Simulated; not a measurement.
Run report: Bi13Sb3, single-point calculation

System: Bi13Sb3 (16 atoms in the cell).
Method: DFT PBE+D3(BJ), scalar-relativistic, plane waves, PAW, no spin polarisation.

The structure was built on a prototype by a generator; it need not be a known phase. Figures and captions count atoms from 1; the log counts them from 0 in places.

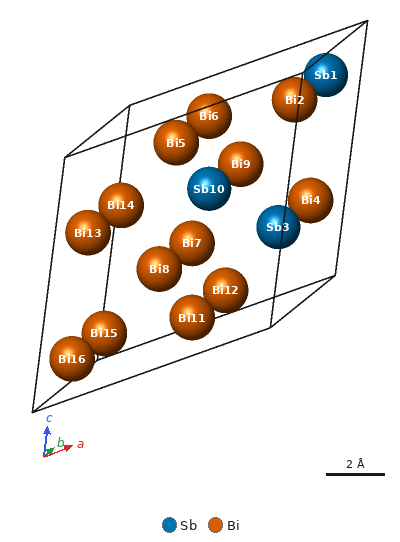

The structure as given in the input (spheres-only view of the cell of the calculation, set on other vectors, seen slightly off an axis; atoms are numbered from 1 in the order of the input).

**Results in brief**

| quantity | value |
| --- | --- |
| outcome | converged |
| space group (tolerance 0.01 Å) | P1 (1) |
| electrons treated | 240 |
| free energy | −180615.7610 eV |
| Fermi energy | 9.965 eV |
| gap on the k-point mesh | none (metallic) |
| pressure | 0.02 GPa |
| largest force (length of the vector) | 0.003 eV/Å |
| hardware | 4 threads of Intel Xeon @ 2.70GHz, 189 GiB of memory available, shared host |
| wall time | 5.8 min (CPU time 22 min) |
| peak memory | 5.2 GiB |

Spin–orbit coupling is left out, which matters for Bi.

**Input**
```yaml
crystal:
  lattice:
    - [8.9928356354, -0.0008928409, -0.00272046]
    - [4.4971910356, -7.7865175143, -0.0073318474]
    - [4.4990378848, -2.6017911513, -7.7153969774]
  atoms:
    - { symbol: Sb, position: [0.1241410101, 0.6139711878, 0.1498734863] }
    - { symbol: Bi, position: [0.1185119843, 0.1182124841, 0.1445077402] }
    - { symbol: Sb, position: [0.1188798236, 0.6195513382, 0.6440215409] }
    - { symbol: Bi, position: [0.1199002625, 0.1194596658, 0.6416293089] }
    - { symbol: Bi, position: [0.6137587006, 0.6151034702, 0.14707987] }
    - { symbol: Bi, position: [0.6145290596, 0.1240241068, 0.1471566455] }
    - { symbol: Bi, position: [0.6176989368, 0.6189919332, 0.6444946961] }
    - { symbol: Bi, position: [0.6190064945, 0.1200153221, 0.6416905273] }
    - { symbol: Bi, position: [0.3806253211, 0.8793741903, 0.35865517] }
    - { symbol: Sb, position: [0.3758311629, 0.3852343242, 0.3530346818] }
    - { symbol: Bi, position: [0.379959834, 0.8812337414, 0.8577216879] }
    - { symbol: Bi, position: [0.3752993175, 0.3843902352, 0.85441813] }
    - { symbol: Bi, position: [0.8850784807, 0.8745851917, 0.355861853] }
    - { symbol: Bi, position: [0.8850009791, 0.3853020946, 0.353521805] }
    - { symbol: Bi, position: [0.8849802824, 0.8758677003, 0.8540571574] }
    - { symbol: Bi, position: [0.8867983502, 0.3846830143, 0.8522756997] }
basis:
  ecutwfc: 420
kpoints:
  mp_grid: { grid: [6, 6, 6] }
  band_path:
    path: [[0.0, 0.0, 0.0], [0.33333333, 0.16666667, -0.16666667]]
    npoints: 1
hamiltonian:
  xc: pbe
  dispersion: d3bj
scf:
  occupations: { method: gaussian, width: 0.1 }
  n_extra_bands: 11
output:
  forces: true
  stress: true
  eigenvalues: true
  write_density: true
  write_potential: true
  elf: true
  volumetric_format: npy
```

Command:
```bash
dft run input.yaml --threads 4 --pin off --max-ram 10240MiB --backend cpu --events-out ev --progress --plain --runs-dir out
```

**The program's output**
```
scf.n_extra_bands = 11 over 120 filled bands (N_el = 240.0): the run solves 131 bands
Engine: dft, x86_64-unknown-linux-gnu
Pseudopotentials: kind: paw
Pseudopotential: Sb, paw, valence charge 15, recommended cutoff 420 eV (normal), Sb.paw
Pseudopotential: Bi, paw, valence charge 15, recommended cutoff 420 eV (normal), Bi.paw
Functional definition: PBE
  parameter kappa = 0.804
  parameter beta = 0.06672455060314922
  exchange = pbe_x(kappa = kappa, mu = beta*pi^2/3)
  correlation = pbe_c(beta = beta)
Crystal: 16 atoms, lattice volume = 539.988 Å³
Basis set: ecut = 420 eV, 10559 PW (Γ), exchange–correlation on 128×128×128 points (8 copies of the dense FFT grid, shifted against one another)
Bands: 131, of which v1, the nominal top of the filled ones, is band 120 counted from 1 (119 counted from 0)
Symmetry: 1 space group operations
Space group: P1 (ITA 1), of the structure as read, at distance tolerance 8.1e-5 Å
k-points: 112 of 216 (time reversal used)
Non-local potential: Sb, projectors of the file, l = 0: 2, l = 1: 2, l = 2: 2, l = 3: 2
Non-local potential: Bi, projectors of the file, l = 0: 2, l = 1: 2, l = 2: 2, l = 3: 2
PAW form: soft (Blöchl's): semilocal exchange-correlation on the pseudo side does not see the compensation charge
PAW one-centre angular grid: Sb, 590 points (default); XC on 64 Gauss nodes
PAW one-centre angular grid: Bi, 590 points (default); XC on 64 Gauss nodes
Initial density: superposition of atomic densities (neutral atoms: chi_scale 0, normalization atom), corrected by the library's trained network
Initial wavefunctions: pseudopotential atomic-orbital guess
Functional: x = pbe(κ = 0.804, μ = 0.2195149727645171), c = pbe(β = 0.06672455060314922)
SCF iter   1: F=—  HF=-180615.765144 eV  |F-HF|=—  |Δ(HF+E_count)|=         —  Δρ=1.61e-3  dr2=2.06e-2  ethr=1.77e-3  ⟨swp⟩=5.9  Hψ=62528  notcnv=0
preconditioner: auto → Kerker (q_TF=auto, 2.383 Å⁻¹)  [metal: Δε(μ)=0.055 eV  Ē_g=17.584 eV  σ=0.100 eV  W_gap=0.28  n_scr=118 (ndim 8)  ℏωp=23.2 eV  f_vac=0.002  D(μ)=1.67/eV (n_scr^D=0)]
SCF iter   2: F=—  HF=-180615.761223 eV  |F-HF|=—  |Δ(HF+E_count)|=   3.92e-3  Δρ=9.55e-4  dr2=7.70e-3  ethr=8.58e-6  ⟨swp⟩=2.1  Hψ=29238  notcnv=0
SCF iter   3: F=—  HF=-180615.761469 eV  |F-HF|=—  |Δ(HF+E_count)|=   2.46e-4  Δρ=2.25e-4  dr2=6.36e-4  ethr=3.21e-6  ⟨swp⟩=3.0  Hψ=28006  notcnv=0
SCF iter   4: F=—  HF=-180615.761393 eV  |F-HF|=—  |Δ(HF+E_count)|=   7.67e-5  Δρ=7.98e-5  dr2=1.44e-4  ethr=2.65e-7  ⟨swp⟩=2.0  Hψ=27676  notcnv=0
SCF iter   5: F=—  HF=-180615.761380 eV  |F-HF|=—  |Δ(HF+E_count)|=   1.27e-5  Δρ=3.58e-5  dr2=1.79e-5  ethr=6.02e-8  ⟨swp⟩=2.0  Hψ=16916  notcnv=0
SCF iter   6: F=—  HF=-180615.761046 eV  |F-HF|=—  |Δ(HF+E_count)|=   3.34e-4  Δρ=1.01e-5  dr2=1.09e-6  ethr=7.48e-9  ⟨swp⟩=2.0  Hψ=18503  notcnv=0
SCF iter   7: F=—  HF=-180615.761047 eV  |F-HF|=—  |Δ(HF+E_count)|=   4.34e-7  Δρ=4.08e-6  dr2=1.63e-7  ethr=4.55e-10  ⟨swp⟩=2.2  Hψ=26591  notcnv=0
SCF iter   8: F=-180615.761047 eV  HF=-180615.761047 eV  |F-HF|=6.32e-9  |Δ(HF+E_count)|=   3.57e-8  Δρ=1.20e-6  dr2=2.34e-8  ethr=4.17e-11  ⟨swp⟩=14.7  Hψ=122847  notcnv=0
SCF 1 converged in 8 iterations: F = -180615.761047 eV  dr2 = 2.34e-8
  greatest PAW one-centre occupation: 0.996 electrons in one spin orbital (limit 2), on the Sb atom at site 9 (counted from 0), in its partial waves of l = 2
NSCF: frozen V_eff on 2 k-points
SCF converged after 8 iterations
Free energy (F): -180615.761047 eV
Harris-Foulkes:  -180615.761047 eV  (|F-HF|=6.32e-9)
Internal energy: -180615.752776 eV  (E = F + TS)
E sigma→0 (E₀):  -180615.756911 eV
Entropy (-TS):   -0.008271 eV (-0.517 meV/atom)
Fermi energy:    9.964977 eV
--- Per-component energies (eV) ---
  E_band       = -1874.964509
  E_kinetic    = 4554.903561
  E_local      = -24832.357468  (includes V_loc(G=0)·N_el)
  E_nonlocal   = 8360.030916
  E_hartree    = 8703.873528
  E_xc         = -2381.832027
  E_vxc        = -2164.068758  (∫ρ·V_xc dr)
  E_paw        = -152347.231826  (= ΣΔE_a)
  E_vpaw       = -5201.211840  (= ΣTr[D̂ρ^β])
  E_aug_tail   = -0.005695  (compensation charges beyond the density's cutoff)
  E_ewald      = -22665.713149
  E_disp       = -7.420616  (pairwise vdW)
  E_smearing   = -0.008271  (= −TS)
  E_closure    = 0.000000  (closes the sum)
  Σ components = -180615.761047   (vs F -180615.761047, Δ=0.00e0)
--- Forces (eV/Å), atoms counted from 1 ---
  atom   1  Sb     0.00092862     0.00051133     0.00160885
  atom   2  Bi    -0.00047226     0.00114458     0.00058022
  atom   3  Sb     0.00147963    -0.00125055     0.00127100
  atom   4  Bi    -0.00141449     0.00136172     0.00077724
  atom   5  Bi    -0.00047117     0.00036289     0.00145930
  atom   6  Bi    -0.00030513     0.00172048     0.00145079
  atom   7  Bi    -0.00061025     0.00038530     0.00086213
  atom   8  Bi     0.00060175     0.00085757     0.00048205
  atom   9  Bi     0.00030249    -0.00100304    -0.00103565
  atom  10  Sb    -0.00050753     0.00006068    -0.00031926
  atom  11  Bi     0.00066523    -0.00032673    -0.00104909
  atom  12  Bi     0.00076751     0.00124833    -0.00109400
  atom  13  Bi    -0.00094731    -0.00319361    -0.00101707
  atom  14  Bi     0.00017877    -0.00002417    -0.00135108
  atom  15  Bi    -0.00016402    -0.00110163    -0.00109124
  atom  16  Bi    -0.00003242    -0.00075275    -0.00153285
  max |Σ_I F_I| component: 1.34e-6 eV/Å
--- Stress (GPa, compression-positive) ---
        0.014282       0.002410      -0.006324
        0.002410       0.022866       0.006993
       -0.006324       0.006993       0.011097
  P = ⅓ Tr σ = 0.0161 GPa (0.161 kbar)
--- Band table (eV; the first three rows and the last of 112) ---
  k-point 0: bands = ["-19.0946", "-19.0422", "-19.0343", "-19.0266", "-19.0143", "-19.0076", "-18.9966", "-18.9901", "-18.9831", "-18.9812", "-18.9775", "-18.9679", "-18.9675", "-18.9607", "-18.9541", "-13.0333", "-13.0074", "-12.9658", "-12.9617", "-12.9228", "-12.9111", "-12.8908", "-12.8859", "-12.8813", "-12.8752", "-12.8699", "-12.8657", "-12.8615", "-12.8567", "-12.8488", "-12.8451", "-12.8425", "-12.8307", "-12.8298", "-12.8283", "-12.8239", "-12.8179", "-12.8156", "-12.8105", "-12.8083", "-12.8058", "-12.7999", "-12.7985", "-12.7895", "-12.7807", "-12.7769", "-12.7763", "-12.7724", "-12.7643", "-12.7594", "-12.7576", "-12.7569", "-12.7533", "-12.7489", "-12.7456", "-12.7366", "-12.7337", "-12.7294", "-12.7249", "-12.7226", "-12.7204", "-12.7169", "-12.7162", "-12.7139", "-12.7098", "-12.7054", "-12.6934", "-12.6910", "-12.6871", "-12.6777", "-12.6733", "-12.6691", "-12.6628", "-12.6573", "-12.6521", "-12.6230", "-12.5840", "-12.5650", "-12.5572", "-12.5410", "-3.1277", "-1.7081", "-1.3395", "-1.2593", "-1.2395", "-1.1393", "-1.0333", "-0.8933", "-0.5974", "-0.4787", "-0.1607", "0.1360", "0.8072", "1.0973", "1.4373", "3.3054", "5.0302", "5.0406", "5.0456", "6.7638", "6.7730", "6.7781", "6.8831", "6.8999", "6.9046", "8.3754", "8.5346", "8.6271", "8.7040", "8.7693", "8.8104", "8.8431", "8.8885", "8.9351", "9.2391", "9.3593", "9.3806", "9.6229", "9.6264", "9.6726", "9.7929", "9.8598", "9.8854", "10.2938", "10.3219", "10.3366", "10.4303", "10.4466", "10.6583", "10.7065", "10.7191"]
  k-point 1: bands = ["-19.0947", "-19.0422", "-19.0343", "-19.0266", "-19.0143", "-19.0076", "-18.9966", "-18.9901", "-18.9831", "-18.9812", "-18.9775", "-18.9679", "-18.9675", "-18.9607", "-18.9541", "-13.0273", "-13.0025", "-12.9630", "-12.9587", "-12.9236", "-12.9232", "-12.8974", "-12.8880", "-12.8833", "-12.8820", "-12.8678", "-12.8675", "-12.8627", "-12.8559", "-12.8479", "-12.8452", "-12.8410", "-12.8341", "-12.8301", "-12.8291", "-12.8267", "-12.8186", "-12.8167", "-12.8119", "-12.8088", "-12.8052", "-12.7999", "-12.7982", "-12.7891", "-12.7811", "-12.7775", "-12.7765", "-12.7729", "-12.7636", "-12.7608", "-12.7578", "-12.7557", "-12.7536", "-12.7481", "-12.7456", "-12.7353", "-12.7324", "-12.7268", "-12.7245", "-12.7213", "-12.7191", "-12.7158", "-12.7146", "-12.7113", "-12.7073", "-12.7029", "-12.6910", "-12.6855", "-12.6819", "-12.6749", "-12.6709", "-12.6646", "-12.6631", "-12.6576", "-12.6521", "-12.6255", "-12.5867", "-12.5668", "-12.5614", "-12.5478", "-3.0705", "-1.9033", "-1.3492", "-1.2838", "-1.2740", "-1.1560", "-1.0391", "-0.8746", "-0.4841", "-0.3751", "-0.0938", "0.2526", "0.7507", "1.0224", "1.4333", "3.1258", "5.1689", "5.1790", "5.1846", "6.8680", "6.8802", "6.8864", "6.9595", "6.9761", "6.9806", "8.0503", "8.0620", "8.0957", "8.4521", "8.5108", "8.5343", "8.5578", "8.7058", "8.7661", "8.9095", "8.9655", "8.9815", "9.2135", "9.2450", "9.2590", "10.5702", "10.6201", "10.6346", "10.6677", "10.6774", "10.7597", "11.0838", "11.0879", "11.1109", "11.1244", "11.1427"]
  k-point 2: bands = ["-19.0947", "-19.0422", "-19.0342", "-19.0266", "-19.0143", "-19.0076", "-18.9966", "-18.9901", "-18.9831", "-18.9812", "-18.9775", "-18.9678", "-18.9675", "-18.9607", "-18.9541", "-13.0101", "-12.9888", "-12.9584", "-12.9532", "-12.9499", "-12.9310", "-12.9048", "-12.9018", "-12.8950", "-12.8785", "-12.8745", "-12.8615", "-12.8597", "-12.8537", "-12.8491", "-12.8458", "-12.8410", "-12.8383", "-12.8345", "-12.8326", "-12.8264", "-12.8225", "-12.8210", "-12.8154", "-12.8089", "-12.8046", "-12.8002", "-12.7973", "-12.7877", "-12.7818", "-12.7789", "-12.7771", "-12.7727", "-12.7636", "-12.7614", "-12.7573", "-12.7553", "-12.7531", "-12.7480", "-12.7453", "-12.7354", "-12.7279", "-12.7245", "-12.7232", "-12.7175", "-12.7161", "-12.7130", "-12.7107", "-12.7067", "-12.6995", "-12.6984", "-12.6924", "-12.6783", "-12.6770", "-12.6718", "-12.6648", "-12.6627", "-12.6590", "-12.6524", "-12.6352", "-12.6308", "-12.5927", "-12.5746", "-12.5680", "-12.5670", "-2.9018", "-2.2734", "-1.3667", "-1.3358", "-1.3165", "-1.1810", "-1.0506", "-0.8684", "-0.2716", "-0.1469", "0.0205", "0.4260", "0.6375", "0.8312", "1.5632", "2.6732", "5.5752", "5.5855", "5.5935", "7.0294", "7.0442", "7.0696", "7.1673", "7.1778", "7.2112", "7.2180", "7.2317", "7.2784", "8.0009", "8.0409", "8.0509", "8.2269", "8.2726", "8.2831", "8.7264", "8.7514", "8.7655", "9.0449", "9.0563", "9.0893", "11.0649", "11.0769", "11.0940", "11.5653", "11.5882", "11.6036", "11.9175", "11.9503", "11.9554", "12.0345", "12.2554"]
  k-point 111: bands = ["-19.0947", "-19.0422", "-19.0342", "-19.0266", "-19.0143", "-19.0076", "-18.9966", "-18.9901", "-18.9831", "-18.9813", "-18.9775", "-18.9678", "-18.9675", "-18.9607", "-18.9542", "-12.9870", "-12.9806", "-12.9686", "-12.9668", "-12.9472", "-12.9337", "-12.9198", "-12.9047", "-12.8963", "-12.8933", "-12.8663", "-12.8651", "-12.8573", "-12.8511", "-12.8468", "-12.8418", "-12.8394", "-12.8354", "-12.8299", "-12.8274", "-12.8243", "-12.8226", "-12.8195", "-12.8138", "-12.8121", "-12.8045", "-12.8028", "-12.7961", "-12.7943", "-12.7922", "-12.7823", "-12.7805", "-12.7774", "-12.7678", "-12.7634", "-12.7599", "-12.7584", "-12.7565", "-12.7546", "-12.7460", "-12.7334", "-12.7208", "-12.7202", "-12.7177", "-12.7162", "-12.7129", "-12.7092", "-12.7070", "-12.6973", "-12.6947", "-12.6907", "-12.6888", "-12.6841", "-12.6807", "-12.6736", "-12.6651", "-12.6622", "-12.6490", "-12.6441", "-12.6240", "-12.6039", "-12.5992", "-12.5930", "-12.5849", "-12.5795", "-2.5755", "-2.5154", "-1.5416", "-1.5092", "-1.3751", "-1.2068", "-1.1190", "-0.9904", "-0.0025", "0.0659", "0.1337", "0.5392", "0.6516", "0.8116", "1.8620", "2.2727", "6.1308", "6.1577", "6.1822", "6.2178", "6.2338", "6.2444", "7.3901", "7.4110", "7.4455", "7.4571", "7.6158", "7.6394", "7.6707", "7.6849", "7.7160", "7.7551", "7.8875", "7.9282", "8.5441", "8.6032", "8.6635", "8.7456", "8.9508", "8.9661", "11.1663", "11.2516", "11.6079", "11.6116", "11.7192", "11.7600", "12.5414", "12.5617", "12.6281", "12.6726", "12.7018"]
```

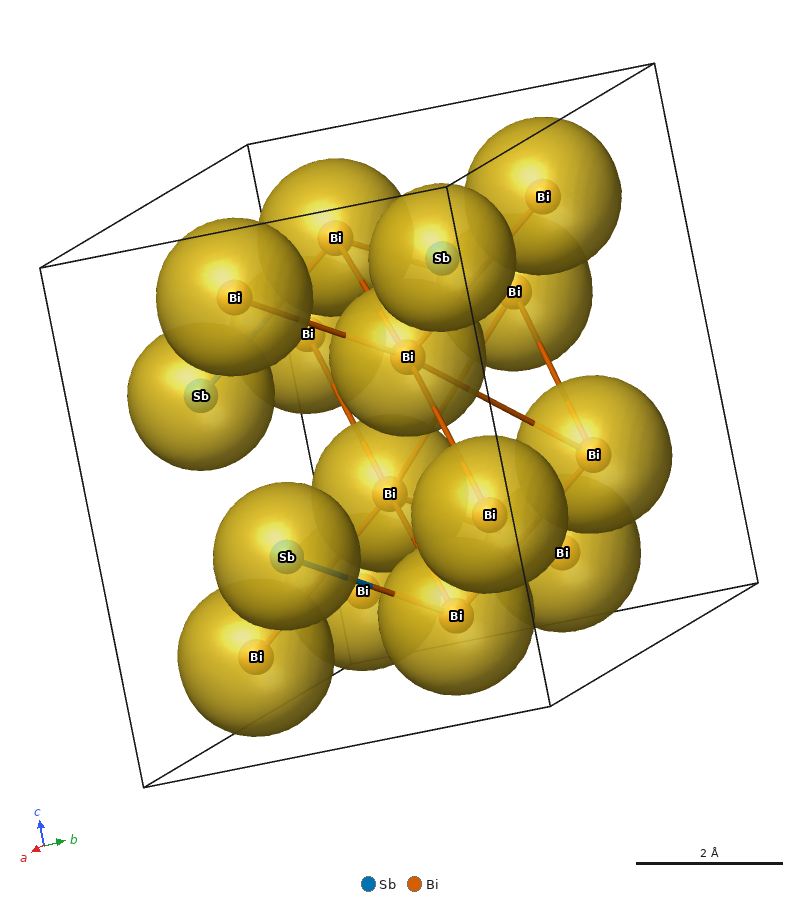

Isosurface of the valence electron density at 0.5 e/Å³ (yellow), seen slightly off an axis. Sticks mark near contacts. The outline is the cell set on symmetry axes. At this value the density breaks into separate islands; it holds about 75 % of the electrons treated as valence (semicore included). It is pinched off along the Sb–Sb (2.94 Å), Bi–Sb (3.02 Å), Bi–Bi (3.07 Å) and Bi–Bi (3.40 Å) contacts. On the grid the lowest density along these lines, outside the cores, is 0.33 e/Å³ (Sb–Sb, 2.94 Å), 0.31 e/Å³ (Bi–Sb, 3.02 Å), 0.28 e/Å³ (Bi–Bi, 3.07 Å) and 0.16 e/Å³ (Bi–Bi, 3.40 Å). In a PAW calculation such maps are meaningful between the atoms, not at the nuclei.

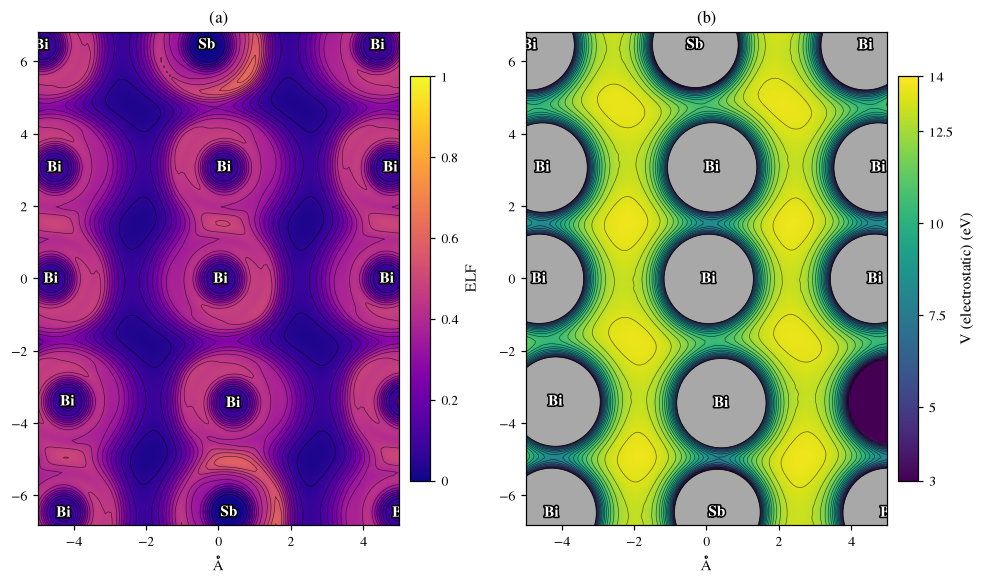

(a) electron localisation function; (b) electrostatic potential energy of an electron on the (11̄0) plane of the conventional cell. Grey discs, where drawn, cover atomic cores. Atoms in the plane: Sb and Bi. Bi–Sb (3.02 Å): the ELF is about 0.55 at the midpoint (metallic bonding. Bi–Bi (3.08 Å): the ELF is about 0.50 at the midpoint (nearly free electrons, as in a simple metal). Bi–Bi (3.40 Å): the ELF is about 0.30 at the midpoint; no localised pair between them. Bi–Bi (3.43 Å): the ELF is about 0.30 at the midpoint (no shared electron pair). Outside the cores the potential energy rises away from the atoms and is highest about 2.7 Å from the nearest atoms; outside the discs it spans about 10 eV, and its zero is arbitrary.
